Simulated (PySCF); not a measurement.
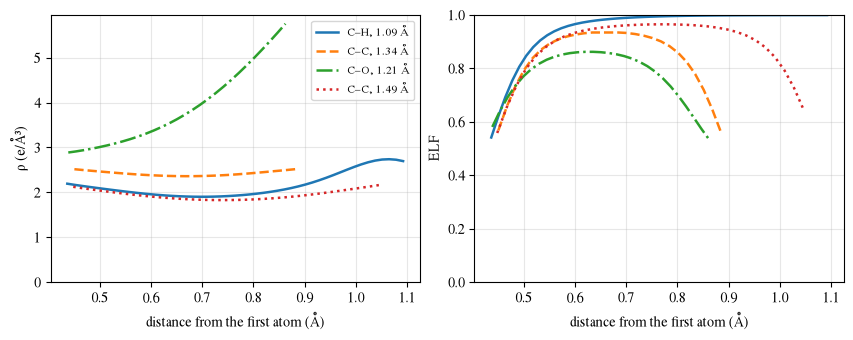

Figure 1: C₄H₆O (SMILES C=CC(C)=O). Electron density and electron localisation function along straight lines between neighbouring atoms. The curves leave out the atomic cores.

Geometry: PBE0-D3(BJ)/def2-SVP.

Computed with DFT single point, gas phase, functional wB97X in PySCF.

```xyz
11

C    -2.0290   -0.0656    0.2344
C    -0.8084   -0.2803   -0.2632
C     0.3944    0.3245    0.3868
C     1.7229    0.0226   -0.2573
O     0.2995    1.0172    1.3751
H    -2.1362    0.5601    1.1258
H    -2.9268   -0.4932   -0.2173
H    -0.6580   -0.8995   -1.1534
H     1.8949   -1.0654   -0.2822
H     2.5288    0.5144    0.3004
H     1.7259    0.3694   -1.3031
```

Q: Compare the contacts.

A: C–H (1.09 Å): ρ at the midpoint is about 2 e/Å³; the ELF climbs to about 1 towards the hydrogen, as it does in any bond to H; an ordinary covalent bond to hydrogen.
C–C (1.34 Å): the density is about 2.4 e/Å³ at the midpoint; the ELF peaks at about 0.95 between the atoms (a short, multiple covalent bond).
C–O (1.21 Å): the density is about 3.4 e/Å³ at the midpoint; the ELF peaks at about 0.85 between the atoms: a short, multiple covalent bond.
C–C (1.49 Å): the density is about 1.8 e/Å³ at the midpoint; the ELF peaks at about 0.95 between the atoms, as expected for localised, covalent bonding.

Run time: the PySCF run behind this (11 atoms in its input) took 14 s of wall time on one thread of Arm Neoverse V1, with a peak memory of 0.66 GiB. The host was shared with other jobs.
